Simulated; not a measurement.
# SrTiO3 (001), TiO2 faces on Al(100): work function and capacitance, part 2 of 5

How does SrTiO3 (001), TiO2 faces on Al(100) act as a gate dielectric or work-function layer?

Plane-wave DFT, PBE-D3(BJ), built-in PAW (the session's first sound run).

So far, work function, upper face (eV): step 2 (the bare metal) 4.25.

**3. Film on the metal, relaxed, 16 atoms, units 1**

System of this step: 1 unit of SrTiO3 (001), TiO2 faces on Al(100). The cell holds 16 atoms: 8 Al, 2 Ti, 5 O and 1 Sr. Cell: a = 3.905 Å, b = 3.905 Å, c = 30.160 Å, α = 90.0°, β = 90.0°, γ = 90.0°. Regions: metal, 8 atoms (8 Al); film, 8 atoms (2 Ti, 5 O and 1 Sr). Vacuum lies along c.

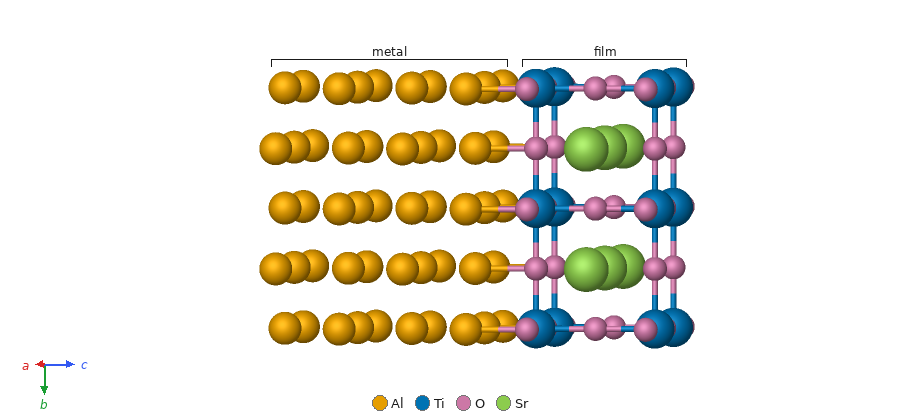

The cell of this step (aluminium orange, titanium blue, oxygen pink, strontium green). 2×2×1 cells are drawn. Some periodic images of atoms are drawn too.

The structure is relaxed first, because levels and dipoles at a surface follow the positions of the outer atoms.

input.yaml

```yaml
crystal:
  lattice:
    - [3.905, 0.0, 0.0]
    - [0.0, 3.905, 0.0]
    - [0.0, 0.0, 30.1598006161]
  atoms:
    - { symbol: Al, position: [0.0, 0.5, 0.2984104608] }
    - { symbol: Al, position: [0.5, 0.0, 0.2984104608] }
    - { symbol: Al, position: [0.0, 0.0, 0.3675400139] }
    - { symbol: Al, position: [0.5, 0.5, 0.3675400139] }
    - { symbol: Al, position: [0.0, 0.5, 0.4366695671] }
    - { symbol: Al, position: [0.5, 0.0, 0.4366695671] }
    - { symbol: Al, position: [0.0, 0.0, 0.5057991202] }
    - { symbol: Al, position: [0.5, 0.5, 0.5057991202] }
    - { symbol: Ti, position: [0.5, 0.0, 0.5721125559] }
    - { symbol: O, position: [0.0, 0.0, 0.5721125559] }
    - { symbol: O, position: [0.5, 0.5, 0.5721125559] }
    - { symbol: Sr, position: [0.0, 0.5, 0.6368510475] }
    - { symbol: O, position: [0.5, 0.0, 0.6368510475] }
    - { symbol: Ti, position: [0.5, 0.0, 0.7015895392] }
    - { symbol: O, position: [0.0, 0.0, 0.7015895392] }
    - { symbol: O, position: [0.5, 0.5, 0.7015895392] }
kpoints:
  mp_grid: { grid: [10, 10, 1] }
hamiltonian:
  xc: pbe
  dispersion: d3bj
scf:
  occupations: { method: fermi_dirac, width: 0.1 }
  convergence: { dr2_threshold: 1.0e-09 }
efield:
  axis: 3
  dipole_correction: true
  ramp_position: 0.97
  ramp_width: 0.06
relax:
  f_tol: 0.01
  max_steps: 90
  constraints: [{ sites: [0, 1, 2, 3] }]
output:
  write_potential: true
  write_density: true
  volumetric_format: npy
```

The run is started by

```
> dft run input.yaml --threads 8 --pin off --max-ram 12288MiB --backend cpu --events-out ev --progress --plain --runs-dir out
```

Numbers of over 12 decimals in the logs are rounded to 6 here.

Output:

```text
[...]
Crystal: 16 atoms, lattice volume = 459.908 Å³
Basis set: ecut = 420 eV, 9093 PW (Γ), exchange–correlation on 54×54×432 points (8 copies of the dense FFT grid, shifted against one another)
Bands: 60, of which v1, the nominal top of the filled ones, is band 44 counted from 1 (43 counted from 0)
Symmetry: 8 space group operations
[...]
k-points: 21 of 100
[...]
SCF iter   1: F=—  HF=-15694.512174 eV  |F-HF|=—  |Δ(HF+E_count)|=         —  Δρ=3.83e-3  dr2=1.52e0  ethr=1.77e-3  p=-0.040 e·Å  D=-1.57e-2 V/Å  ΔV_dip=0.47 eV  dr2_dipole=9.81e-1  V_vac-E_F(+/−)=4.54/4.06 eV  ⟨swp⟩=8.4  Hψ=6628  notcnv=0  defer=11
[...]
SCF iter  11: F=-15694.454484 eV  HF=-15694.454484 eV  |F-HF|=1.15e-9  |Δ(HF+E_count)|=   1.15e-8  Δρ=2.67e-7  dr2=3.70e-10  ethr=1.14e-12  p=0.040 e·Å  D=1.57e-2 V/Å  ΔV_dip=-0.47 eV  dr2_dipole=1.00e-11  V_vac-E_F(+/−)=3.86/4.34 eV  ⟨swp⟩=10.0  Hψ=8714  notcnv=0
SCF 1 converged in 11 iterations: F = -15694.454484 eV  dr2 = 3.70e-10
[...]
relax step   1: F+E_penalty+E_count = -15694.45448425 eV  Δ(F+E_penalty+E_count) = +0.000e0 eV  max|allowed force component| = 1.738e0 eV/Å  Δτ_max = 0.0000 Å  (11 SCF iters, accepted)
[...]
SCF iter  11: F=-15694.612077 eV  HF=-15694.612077 eV  |F-HF|=9.48e-10  |Δ(HF+E_count)|=   2.95e-8  Δρ=1.93e-7  dr2=1.99e-10  ethr=1.14e-12  p=0.054 e·Å  D=2.12e-2 V/Å  ΔV_dip=-0.64 eV  dr2_dipole=5.47e-12  V_vac-E_F(+/−)=3.70/4.34 eV  ⟨swp⟩=9.0  Hψ=8099  notcnv=0
SCF 2 converged in 11 iterations: F = -15694.612077 eV  dr2 = 1.99e-10
relax step   2: F+E_penalty+E_count = -15694.61207682 eV  Δ(F+E_penalty+E_count) = -1.576e-1 eV  max|allowed force component| = 1.017e0 eV/Å  Δτ_max = 0.1950 Å  (11 SCF iters, accepted)
SCF iter   1: F=—  HF=-15694.665935 eV  |F-HF|=—  |Δ(HF+E_count)|=         —  Δρ=2.85e-3  dr2=9.94e-2  ethr=1.15e-3  p=0.054 e·Å  D=2.12e-2 V/Å  ΔV_dip=-0.64 eV  dr2_dipole=6.51e-4  V_vac-E_F(+/−)=3.68/4.32 eV  ⟨swp⟩=4.0  Hψ=2729  notcnv=0  defer=10
[...]
SCF iter  11: F=-15694.650812 eV  HF=-15694.650812 eV  |F-HF|=2.20e-9  |Δ(HF+E_count)|=   9.91e-9  Δρ=1.44e-7  dr2=6.33e-11  ethr=1.14e-12  p=0.039 e·Å  D=1.52e-2 V/Å  ΔV_dip=-0.46 eV  dr2_dipole=1.37e-12  V_vac-E_F(+/−)=3.88/4.34 eV  ⟨swp⟩=9.1  Hψ=8253  notcnv=0
SCF 3 converged in 11 iterations: F = -15694.650812 eV  dr2 = 6.33e-11
[...]
relax step   3: F+E_penalty+E_count = -15694.65081169 eV  Δ(F+E_penalty+E_count) = -3.873e-2 eV  max|allowed force component| = 4.248e-1 eV/Å  Δτ_max = 0.0408 Å  (11 SCF iters, accepted)
[...]
relax step   4: F+E_penalty+E_count = -15694.66084939 eV  Δ(F+E_penalty+E_count) = -1.004e-2 eV  max|allowed force component| = 1.058e-1 eV/Å  Δτ_max = 0.0156 Å  (9 SCF iters, accepted)
[...]
relax step   5: F+E_penalty+E_count = -15694.66279815 eV  Δ(F+E_penalty+E_count) = -1.949e-3 eV  max|allowed force component| = 2.550e-2 eV/Å  Δτ_max = 0.0165 Å  (9 SCF iters, accepted)
[...]
relax step   6: F+E_penalty+E_count = -15694.66283942 eV  Δ(F+E_penalty+E_count) = -4.127e-5 eV  max|allowed force component| = 1.950e-2 eV/Å  Δτ_max = 0.0039 Å  (8 SCF iters, accepted)
SCF iter   1: F=—  HF=-15694.662298 eV  |F-HF|=—  |Δ(HF+E_count)|=         —  Δρ=1.78e-4  dr2=2.73e-4  ethr=1.57e-5  p=0.044 e·Å  D=1.73e-2 V/Å  ΔV_dip=-0.52 eV  dr2_dipole=5.10e-5  V_vac-E_F(+/−)=3.81/4.34 eV  ⟨swp⟩=2.1  Hψ=1841  notcnv=0  defer=10
[...]
SCF iter   9: F=-15694.662877 eV  HF=-15694.662877 eV  |F-HF|=1.56e-10  |Δ(HF+E_count)|=   2.76e-9  Δρ=8.86e-8  dr2=5.07e-11  ethr=1.14e-12  p=0.044 e·Å  D=1.73e-2 V/Å  ΔV_dip=-0.52 eV  dr2_dipole=4.42e-13  V_vac-E_F(+/−)=3.81/4.34 eV  ⟨swp⟩=9.1  Hψ=7956  notcnv=0
SCF 7 converged in 9 iterations: F = -15694.662877 eV  dr2 = 5.07e-11
relax step   7: F+E_penalty+E_count = -15694.66287726 eV  Δ(F+E_penalty+E_count) = -3.784e-5 eV  max|allowed force component| = 3.681e-3 eV/Å  Δτ_max = 0.0050 Å  (9 SCF iters, accepted)
NSCF: frozen V_eff on 21 k-points
[...]
WARN: The input density's exchange-correlation potential varies sharply where the density is thin. Do not read a vacuum level from v_tot or v_xc, or from such a field of the output density. On a cell that repeats whose density bears no net charge and no dipole along the vacuum's axis use v_es (v_loc + v_h of the components); under efield.dipole_correction with no amplitude use v_es + v_field, which holds any external [...]
SCF converged after 9 iterations
Free energy (F): -15694.662877 eV
[...]
Internal energy: -15694.508454 eV  (E = F + TS)
E sigma→0 (E₀):  -15694.585666 eV
Entropy (-TS):   -0.154423 eV (-9.651 meV/atom)
Fermi energy:    2.483654 eV
Dipole field:    D = 0.017277 V/Å  (p = 0.043911 e·Å, saw-weighted, corrected)
Work function:   Φ+ = 3.8146 eV   Φ− = 4.3356 eV
[...]
--- Forces (eV/Å), atoms counted from 1 ---
  atom   1  Al     0.00000000     0.00000000     0.00084592
  atom   2  Al     0.00000000     0.00000000    -0.01476402
  atom   3  Al     0.00000000     0.00000000     0.00696754
  atom   4  Al     0.00000000     0.00000000     0.00696754
  atom   5  Al    -0.00000000     0.00000000    -0.00095330
  atom   6  Al    -0.00000000     0.00000000    -0.00111161
  atom   7  Al    -0.00000000     0.00000000     0.00368121
  atom   8  Al     0.00000000     0.00000000     0.00368121
  atom   9  Ti    -0.00000000     0.00000000     0.00160792
  atom  10  O      0.00000000     0.00000000    -0.00118941
  atom  11  O      0.00000000     0.00000000    -0.00118941
  atom  12  Sr     0.00000000     0.00000000     0.00028069
  atom  13  O      0.00000000     0.00000000    -0.00108401
  atom  14  Ti    -0.00000000     0.00000000     0.00184052
  atom  15  O     -0.00000000     0.00000000    -0.00277195
  atom  16  O      0.00000000     0.00000000    -0.00277195
  max |Σ_I F_I| component: 3.69e-5 eV/Å
--- Band table (eV; the first three rows and the last of 21) ---
  k-point 0: bands = [... 40 lower, 1.3201, 1.7761, 1.8388, 2.3475, 2.3475, 2.5800, 2.7565, 2.7950, ... 12 higher]
  k-point 1: bands = [... 40 lower, 1.3945, 1.8605, 2.0572, 2.3789, 2.7543, 2.7757, 3.0174, 3.0642, ... 12 higher]
  k-point 2: bands = [... 40 lower, 1.4845, 1.6137, 2.1376, 2.4795, 2.9005, 3.2271, 3.4063, 3.4932, ... 12 higher]
  k-point 20: bands = [... 40 lower, -0.1281, 0.1579, 0.1579, 1.0554, 1.8832, 2.5218, 3.1384, 3.1384, ... 12 higher]
--- Relaxed structure (7 steps of the walk, 7 accepted, 0 SCFs on fresh bases) ---
  F+E_penalty+E_count = -15694.66287726 eV   max|allowed force component| = 3.681e-3 eV/Å
  atoms:
    - { symbol: Al, position: [0.0, 0.500000, 0.298410] }
    - { symbol: Al, position: [0.500000, 0.0, 0.298410] }
    - { symbol: Al, position: [0.0, 0.0, 0.367540] }
    - { symbol: Al, position: [0.500000, 0.500000, 0.367540] }
    - { symbol: Al, position: [0, 0.500000, 0.438295] }
    - { symbol: Al, position: [0.500000, 0.0, 0.434814] }
    - { symbol: Al, position: [0, 0.0, 0.505040] }
    - { symbol: Al, position: [0.500000, 0.500000, 0.505040] }
    - { symbol: Ti, position: [0.500000, 0.0, 0.571708] }
    - { symbol: O, position: [0, 0.0, 0.569307] }
    - { symbol: O, position: [0.500000, 0.500000, 0.569307] }
    - { symbol: Sr, position: [0, 0.500000, 0.642018] }
    - { symbol: O, position: [0.500000, 0.0, 0.636504] }
    - { symbol: Ti, position: [0.500000, 0.0, 0.698344] }
    - { symbol: O, position: [0, 0.0, 0.700721] }
    - { symbol: O, position: [0.500000, 0.500000, 0.700721] }
```

It took 65 s on 8 threads of Arm Neoverse V1, shared host; peak memory 1.6 GiB.

This run has no spin polarisation, although Ti can carry a moment.

Relaxation path:

```csv
step,energy less that of the first step (eV),largest force component (eV/Å)
1,0.0000,1.7384
2,-0.1576,1.0172
3,-0.1963,0.4248
4,-0.2064,0.1058
5,-0.2083,0.0255
6,-0.2084,0.0195
7,-0.2084,0.0037
```

The run keeps the 8 symmetry operations that it works with, so distortions that break them were not tested.

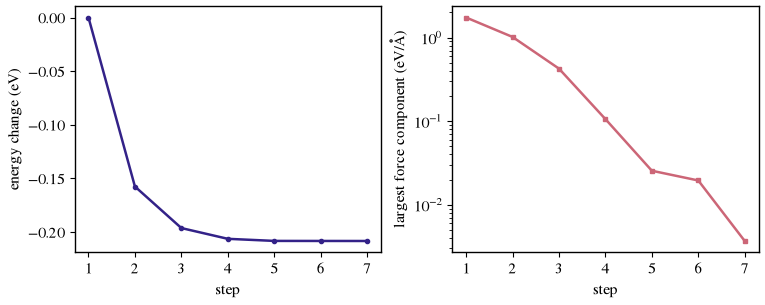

Energy and largest force along the relaxation.

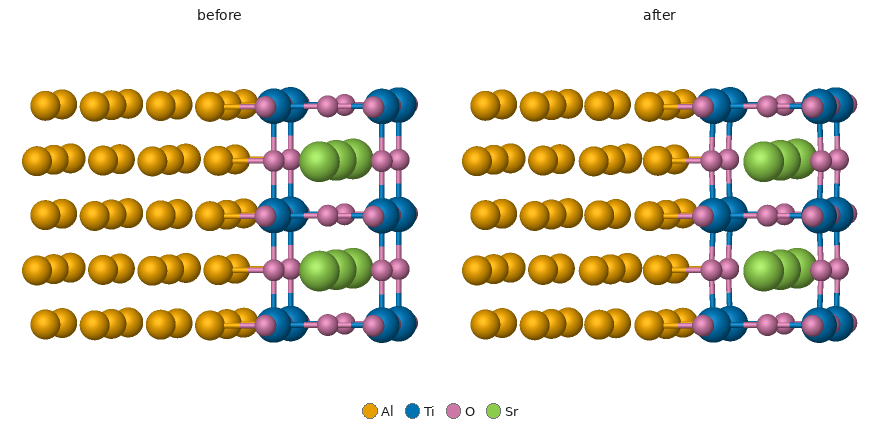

The structure before and after the relaxation, drawn at the same scale.

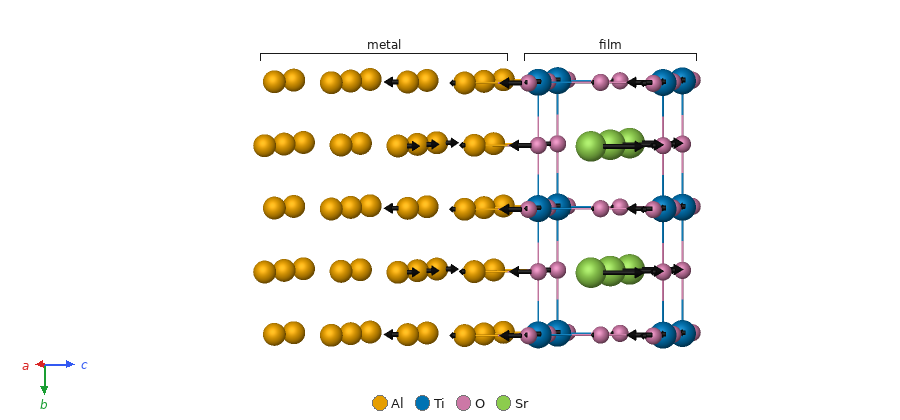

Displacements in the relaxation, exaggerated; the longest in the cell stands for 0.16 Å. 2×2×1 cells are drawn. Some periodic images of atoms are drawn too.

The atoms that moved most (Å):

```csv
atom,dx,dy,dz,length
Sr12,0.000,0.000,0.156,0.156
Ti14,0.000,0.000,-0.098,0.098
O10,0.000,0.000,-0.085,0.085
O11,0.000,0.000,-0.085,0.085
Al6,0.000,0.000,-0.056,0.056
Al5,0.000,0.000,0.049,0.049
O15,0.000,0.000,-0.026,0.026
O16,0.000,0.000,-0.026,0.026
```

This step gave:

* energy at zero smearing: -15694.5857 eV
* work function, upper face: 3.815 eV
* work function, lower face: 4.336 eV
* dipole along the normal: 0.04391 e·Å
* step between the vacuum levels: -0.5211 eV

Running mean over 2.085 and then 3.905 Å of the planar mean; the ramp of the sawtooth is left out. The electron's electrostatic potential energy less the Fermi level by z:

```csv
z (Å),electron's electrostatic potential energy less the Fermi level (eV)
4,4.33
6,3.61
8,-0.512
10,-4.37
12,-4.87
14,-4.93
16,-5.84
18,-7.68
20,-7.72
22,-2.00
24,3.24
26,3.81
```

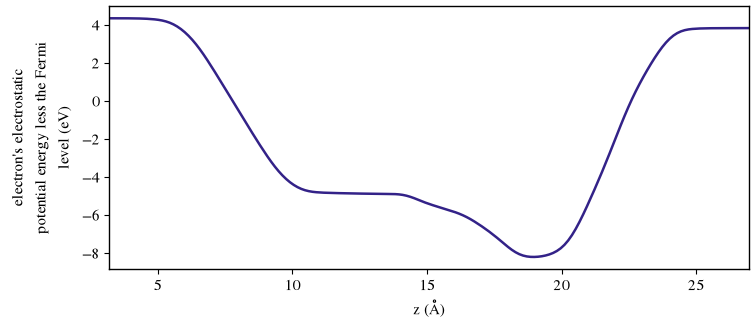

Electron's electrostatic potential energy less the Fermi level against z.

The relaxation took 7 steps and lowered the energy by 0.21 eV; the largest force on the free atoms ends at 0.0037 eV/Å.

The work function is now 3.81 eV, -0.44 eV from the bare metal.

**4. Single point, 16 atoms, units 1, field 0.1 V/Å**

A sawtooth potential applies the field, turning back in the middle of the vacuum. With the dipole correction the typed value is the field outside the slab. The induced dipole is small, so the SCF threshold is tight.

input.yaml

```yaml
crystal:
  lattice:
    - [3.905, 0.0, 0.0]
    - [0.0, 3.905, 0.0]
    - [0.0, 0.0, 30.1598006161]
  atoms:
    - { symbol: Al, position: [0.0, 0.5, 0.2984104608] }
    - { symbol: Al, position: [0.5, 0.0, 0.2984104608] }
    - { symbol: Al, position: [0.0, 0.0, 0.3675400139] }
    - { symbol: Al, position: [0.5, 0.5, 0.3675400139] }
    - { symbol: Al, position: [0.0, 0.5, 0.438295483] }
    - { symbol: Al, position: [0.5, 0.0, 0.4348136214] }
    - { symbol: Al, position: [0.0, 0.0, 0.5050403469] }
    - { symbol: Al, position: [0.5, 0.5, 0.5050403469] }
    - { symbol: Ti, position: [0.5, 0.0, 0.5717084349] }
    - { symbol: O, position: [0.0, 0.0, 0.5693073694] }
    - { symbol: O, position: [0.5, 0.5, 0.5693073694] }
    - { symbol: Sr, position: [0.0, 0.5, 0.64201751] }
    - { symbol: O, position: [0.5, 0.0, 0.6365040002] }
    - { symbol: Ti, position: [0.5, 0.0, 0.6983435011] }
    - { symbol: O, position: [0.0, 0.0, 0.7007210235] }
    - { symbol: O, position: [0.5, 0.5, 0.7007210235] }
kpoints:
  mp_grid: { grid: [10, 10, 1] }
hamiltonian:
  xc: pbe
  dispersion: d3bj
scf:
  occupations: { method: fermi_dirac, width: 0.1 }
  convergence: { dr2_threshold: 1.0e-10 }
efield:
  axis: 3
  dipole_correction: true
  ramp_position: 0.97
  ramp_width: 0.06
  amplitude: 0.1
output:
  write_potential: true
  write_density: true
  volumetric_format: npy
```

Output:

```text
[...]
Crystal: 16 atoms, lattice volume = 459.908 Å³
Basis set: ecut = 420 eV, 9093 PW (Γ)
Bands: 60, of which v1, the nominal top of the filled ones, is band 44 counted from 1 (43 counted from 0)
Symmetry: 8 space group operations
[...]
k-points: 21 of 100
[...]
SCF iter   1: F=—  HF=-15706.531011 eV  |F-HF|=—  |Δ(HF+E_count)|=         —  Δρ=9.17e-2  dr2=5.73e1  ethr=3.10e-3  p=0.128 e·Å  D=5.03e-2 V/Å  ΔV_dip=-1.52 eV  dr2_dipole=4.32e0  V_vac-E_F(+/−)=7.67/6.42 eV  ⟨swp⟩=12.8  Hψ=7431  notcnv=0  defer=11
[...]
SCF iter  19: F=-15694.673289 eV  HF=-15694.673289 eV  |F-HF|=8.91e-11  |Δ(HF+E_count)|=  5.82e-11  Δρ=4.68e-8  dr2=1.11e-11  ethr=1.00e-12  p=0.166 e·Å  D=6.53e-2 V/Å  ΔV_dip=-1.97 eV  dr2_dipole=1.46e-12  V_vac-E_F(+/−)=4.49/3.70 eV  ⟨swp⟩=14.8  Hψ=4535  notcnv=0
SCF 1 converged in 19 iterations: F = -15694.673289 eV  dr2 = 1.11e-11
[...]
WARN: The output density's exchange-correlation potential varies sharply where the density is thin. Do not read a vacuum level from v_tot or v_xc, or from such a field of the output density. On a cell that repeats whose density bears no net charge and no dipole along the vacuum's axis use v_es (v_loc + v_h of the components); under efield.dipole_correction with no amplitude use v_es + v_field, which holds any externa [...]
SCF converged after 19 iterations
Free energy (F): -15694.673289 eV
[...]
Internal energy: -15694.519112 eV  (E = F + TS)
E sigma→0 (E₀):  -15694.596200 eV
Entropy (-TS):   -0.154177 eV (-9.636 meV/atom)
Fermi energy:    2.453477 eV
Dipole field:    D = 0.065311 V/Å  (p = 0.165994 e·Å, saw-weighted, corrected)
Work function:   not extracted (applied field tilts the vacuum); planar V_es + V_field profile in the machine report
[...]
--- Band table (eV; the first three rows and the last of 21) ---
  k-point 0: bands = [... 40 lower, 1.2904, 1.7455, 1.8086, 2.3218, 2.3218, 2.5508, 2.7261, 2.7857, ... 12 higher]
  k-point 1: bands = [... 40 lower, 1.3649, 1.8302, 2.0277, 2.3533, 2.7293, 2.7459, 3.0091, 3.0340, ... 12 higher]
  k-point 2: bands = [... 40 lower, 1.4500, 1.5842, 2.1070, 2.4540, 2.8737, 3.1976, 3.3783, 3.4785, ... 12 higher]
  k-point 20: bands = [... 40 lower, -0.1561, 0.1290, 0.1290, 1.0575, 1.8506, 2.4871, 3.1055, 3.1055, ... 12 higher]
```

Wall time 23 s (8 threads); peak memory 1.7 GiB; 3 min of CPU time.

This step gave:

```yaml
energy_at_zero_smearing: -15694.5962 eV
dipole_along_the_normal: 0.1660 e·Å
```

The dipole is 0.166 e·Å.

**5. Single point, 16 atoms, units 1, field -0.1 V/Å**

Changes to input.yaml since step 4:

```diff
@@ -35,3 +35,3 @@
   ramp_width: 0.06
-  amplitude: 0.1
+  amplitude: -0.1
 output:
```

Output:

```text
[...]
Crystal: 16 atoms, lattice volume = 459.908 Å³
Basis set: ecut = 420 eV, 9093 PW (Γ)
Bands: 60, of which v1, the nominal top of the filled ones, is band 44 counted from 1 (43 counted from 0)
Symmetry: 8 space group operations
[...]
k-points: 21 of 100
[...]
SCF iter   1: F=—  HF=-15706.525828 eV  |F-HF|=—  |Δ(HF+E_count)|=         —  Δρ=9.16e-2  dr2=5.74e1  ethr=3.10e-3  p=-0.128 e·Å  D=-5.04e-2 V/Å  ΔV_dip=1.52 eV  dr2_dipole=4.11e0  V_vac-E_F(+/−)=6.40/7.66 eV  ⟨swp⟩=13.3  Hψ=7622  notcnv=0  defer=11
[...]
SCF iter  19: F=-15694.664504 eV  HF=-15694.664504 eV  |F-HF|=1.06e-10  |Δ(HF+E_count)|=  1.27e-11  Δρ=5.11e-8  dr2=1.27e-11  ethr=1.00e-12  p=-0.078 e·Å  D=-3.07e-2 V/Å  ΔV_dip=0.93 eV  dr2_dipole=1.97e-13  V_vac-E_F(+/−)=3.07/4.92 eV  ⟨swp⟩=3.0  Hψ=2349  notcnv=0
SCF 1 converged in 19 iterations: F = -15694.664504 eV  dr2 = 1.27e-11
[...]
SCF converged after 19 iterations
Free energy (F): -15694.664504 eV
[...]
Internal energy: -15694.509809 eV  (E = F + TS)
E sigma→0 (E₀):  -15694.587157 eV
Entropy (-TS):   -0.154695 eV (-9.668 meV/atom)
Fermi energy:    2.512778 eV
Dipole field:    D = -0.030743 V/Å  (p = -0.078137 e·Å, saw-weighted, corrected)
Work function:   not extracted (applied field tilts the vacuum); planar V_es + V_field profile in the machine report
[...]
--- Band table (eV; the first three rows and the last of 21) ---
  k-point 0: bands = [... 40 lower, 1.3488, 1.8056, 1.8680, 2.3722, 2.3722, 2.6078, 2.7857, 2.8044, ... 12 higher]
  k-point 1: bands = [... 40 lower, 1.4232, 1.8897, 2.0856, 2.4036, 2.7783, 2.8042, 3.0257, 3.0934, ... 12 higher]
  k-point 2: bands = [... 40 lower, 1.5179, 1.6421, 2.1671, 2.5041, 2.9262, 3.2553, 3.4329, 3.5070, ... 12 higher]
  k-point 20: bands = [... 40 lower, -0.1012, 0.1859, 0.1859, 1.0530, 1.9148, 2.5554, 3.1703, 3.1703, ... 12 higher]
```

It took 24 s on 8 threads; peak memory 1.7 GiB; 3.1 min of CPU time.

Numbers from this step:

```yaml
energy_at_zero_smearing: -15694.5872 eV
dipole_along_the_normal: -0.07814 e·Å
```

The dipole is -0.0781 e·Å.

(Continued in part 3 of 5.)

[Logs are printed without paths, hosts, clocks, repeated set-up lines and the standing remarks that a program may print on its own settings, such as how far it seeks lower states.]

[Hosts, paths, dates, database ids (printed as entryN), source tags and the programs' standing remarks are cut or masked in the printed files.]

[Maps of the electrostatic potential energy from the program leave out the sawtooth potential of an applied field or a dipole correction, so their vacuum need not be flat; planar profiles and work functions include it.]
